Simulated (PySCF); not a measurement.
# Sm(38+): dipole response in even-tempered 18s12p8d4f3g

How polarisable is Sm(38+) at the levels listed below?

Program: PySCF 2.14.0. Level of theory: unrestricted determinants in a Gaussian basis, no spin-orbit coupling in the energies. These are calculated values, not measurements, unless marked.

## (1) What is computed

```
Element     : samarium (Z = 62)
Basis       : an even-tempered Gaussian basis (18 s from 6.9 bohr⁻², ratio 2.5; 12 p from 9 bohr⁻², ratio 2.5; 8 d from 9 bohr⁻², ratio 2.5; 4 f from 36 bohr⁻², ratio 2.7; 3 g from 54 bohr⁻², ratio 2.7)
Hamiltonian : the spin-free X2C one-electron Hamiltonian (Gaussian nucleus)
State 1     : Sm(38+): [Ar] 3d6, high-spin 5D determinant
Methods     : PBE0
```

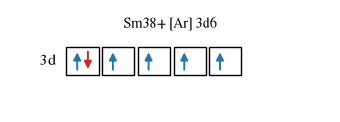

Occupation of the outer shells (arrows by Hund's rule).

The runs were made by one driver on top of PySCF. The scripts below sum up each run's settings (the driver also hands on starting orbitals that pick excited configurations, and frozen orbitals as a list rather than a count), and the logs come from the driver's own runs. The driver starts from symmetry-adapted Hartree-Fock orbitals, holds the occupation by maximum overlap and uses a logarithmic radial grid for functionals, so a plain start would take other cycles.

The integrals over 149 functions and the set-up took 1.1 s of CPU time.

## (2) Sm(38+), at PBE0

#### PBE0

The input, input.py:

```python
from pyscf import gto, scf, dft, mp, cc
mol = gto.M(atom="Sm 0 0 0", charge=38, spin=4, symmetry="D2h",
            basis=gto.etbs([(0, 18, 6.9, 2.5), (1, 12, 9, 2.5), (2, 8, 9, 2.5), (3, 4, 36, 2.7), (4, 3, 54, 2.7)]),
            nucmod="G")
mf = dft.UKS(mol, xc="PBE0").sfx2c1e()
mf.irrep_nelec = {'Ag': (5, 3), 'B1g': (1, 1), 'B2g': (1, 0), 'B3g': (1, 0), 'B1u': (2, 2), 'B2u': (2, 2), 'B3u': (2, 2)}
mf.kernel()
```

Output:

```text
damping factor = 0
level_shift factor = 0
DIIS = <class 'pyscf.scf.diis.CDIIS'>
diis_start_cycle = 1
diis_space = 10
diis_damp = 0
SCF conv_tol = 1e-09
SCF conv_tol_grad = None
number electrons alpha = 14  beta = 10
XC functionals = PBE0
    C. Adamo and V. Barone.,  J. Chem. Phys. 110, 6158 (1999)
    M. Ernzerhof and G. E. Scuseria.,  J. Chem. Phys. 110, 5029 (1999)
cycle= 1 E= -9395.66958989622  delta_E= -0.0123  |g|= 0.0297  |ddm|= 0.0302
cycle= 2 E= -9395.66959504922  delta_E= -5.15e-06  |g|= 0.0011  |ddm|= 0.000539
cycle= 3 E= -9395.669595056  delta_E= -6.78e-09  |g|= 2.7e-05  |ddm|= 1.5e-05
cycle= 4 E= -9395.66959505601  delta_E= -7.28e-12  |g|= 2.82e-06  |ddm|= 8.7e-07
converged SCF energy = -9395.66959505601  <S^2> = 6.0001066  2S+1 = 5.0000426
```

It used 95 s of CPU time after the integrals (shared host).

The occupied shells:

```tsv
shell	electrons	mean orbital energy (eV)	spread (eV)	rms radius (bohr)
1s α	1	-48569.0	0	0.0259
1s β	1	-48568.8	0	0.0259
2s α	1	-9501.6	0	0.104
2s β	1	-9482.8	0	0.104
2p α	3	-8692.3	7.121	0.0935
2p β	3	-8676.2	2.484	0.0935
3s α	1	-3338.5	0	0.261
3s β	1	-3317.3	0	0.261
3p α	3	-3084.5	8.514	0.258
3p β	3	-3060.8	1.797	0.258
3d α	5	-2766.7	11.981	0.231
3d β	1	-2744.9	0	0.231
```

⟨S²⟩ = 6.000, ⟨L²⟩ = 6.00.

The driver then solved the coupled dipole response at imaginary frequencies: mean α = 0.005767 bohr³ (xx, yy, zz: 0.005429, 0.005429, 0.006442), C₆ = 0.0007246 au for a like pair.

Spin-orbit coupling is strong in this species (close to jj coupling), so the high-spin LS determinant is a model state, not a physical level.

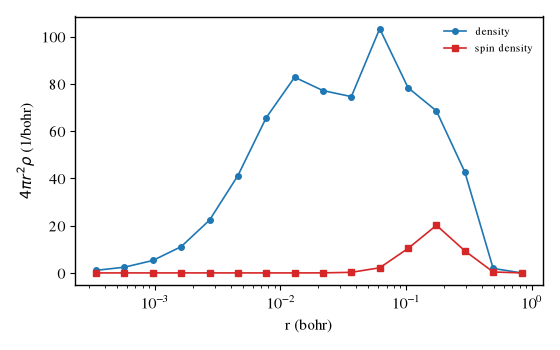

Radial density 4πr²ρ of Sm(38+) at PBE0, without picture-change correction, at 16 stored radii joined by straight lines.

## (3) Polarisabilities and C₆

Sm(38+), in atomic units:

```tsv
method	mean α	C₆ (like pair)	S(−4)
PBE0	0.005767	0.0007246	2.189e-05
```

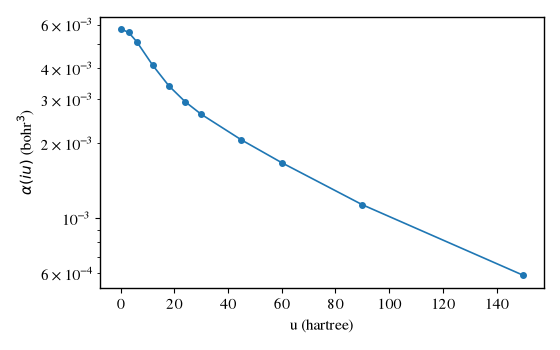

α(iu) of Sm(38+), the polarisability at imaginary frequency, on a logarithmic scale.

## (4) Summary of results

| quantity | value |
| --- | --- |
| α of Sm(38+) | 0.005767 (PBE0) bohr³ |

**Reading.** A single London oscillator with the computed α and C₆ of Sm(38+) at PBE0 would have ω = 4 C₆ / (3 α²) = 29.1 hartree. All values hold for this basis alone; no basis-set limit was taken.
